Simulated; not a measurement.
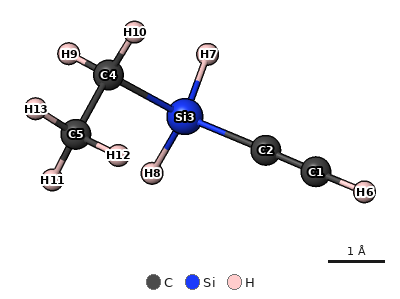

This is the input geometry for a relaxation of C4H8Si (coarse preliminary run). A ball-and-stick model, seen from a free direction.

The start comes from a force field.

The calculation used RKS PBE-D4/def2-SVP.

Input
```yaml
crystal:
  periodic: [false, false, false]
  atoms:
    - {symbol: C, position_ang: [-2.397000, 0.763700, 1.594600]}
    - {symbol: C, position_ang: [-1.394500, 0.263100, 1.393800]}
    - {symbol: Si, position_ang: [0.222600, -0.578800, 1.084800]}
    - {symbol: C, position_ang: [1.211800, 0.124900, -0.404600]}
    - {symbol: C, position_ang: [0.416600, -0.063200, -1.748400]}
    - {symbol: H, position_ang: [-3.382200, 1.304800, 1.750100]}
    - {symbol: H, position_ang: [1.151100, -0.406400, 2.294700]}
    - {symbol: H, position_ang: [0.082600, -2.021000, 0.900300]}
    - {symbol: H, position_ang: [2.124200, -0.349000, -0.432100]}
    - {symbol: H, position_ang: [1.325300, 1.182900, -0.211300]}
    - {symbol: H, position_ang: [0.231100, -1.113000, -1.938100]}
    - {symbol: H, position_ang: [-0.536200, 0.460900, -1.711100]}
    - {symbol: H, position_ang: [0.965100, 0.396100, -2.558100]}
basis:
  gaussian: {orbitals: def2-SVP}
hamiltonian: {xc: pbe, dispersion: d4}
relax: {f_tol: 0.03, max_steps: 200}
```

Run as
```bash
dft run in.yaml --threads 4 --pin off --events-out ev --progress --plain --max-ram 10444MiB
```

Question: Where does the relaxation end?

Answer: Over 4 accepted moves (5 points after the start) the energy falls by 79.7 kJ/mol. Largest force component: 12 eV/Å at the start, 0.015 eV/Å at the end. The line search rejected the trial step at point 3 of the run, counted from 0. The largest moves after the best rigid fit, 0.10 Å, are those of H6 and H12. Largest moves by element: H 0.10 Å, Si 0.09 Å, C 0.08 Å. Near-neighbour distances that change, for instance: C1–C2 1.138 → 1.229 Å, C4–H9 1.028 → 1.113 Å, C1–H6 1.135 → 1.082 Å, Si3–H8 1.461 → 1.505 Å. Bond angles that change, for instance: C4–Si3–H7 105.0° → 110.8°, H9–C4–H10 111.3° → 105.9°, C2–Si3–H8 112.8° → 108.2°. The run took 8 s on 4 threads of Arm Neoverse V2 (shared host).

The structure at the end:

```xyz
13

C    -2.4038    0.7964    1.5198
C    -1.3240    0.2272    1.3745
Si    0.3045   -0.5998    1.1199
C     1.1685    0.1275   -0.4020
C     0.3818   -0.0310   -1.7094
H    -3.3554    1.2944    1.6540
H     1.1407   -0.3999    2.3545
H     0.0594   -2.0737    0.9358
H     2.1673   -0.3570   -0.4760
H     1.3664    1.2003   -0.1874
H     0.2064   -1.0989   -1.9561
H    -0.6120    0.4579   -1.6459
H     0.9208    0.4214   -2.5672
```

The end point in the same view:

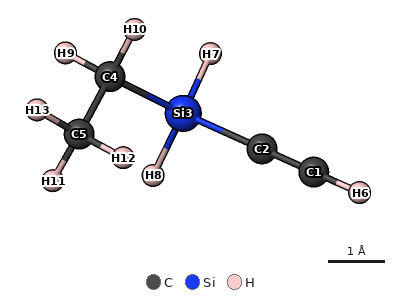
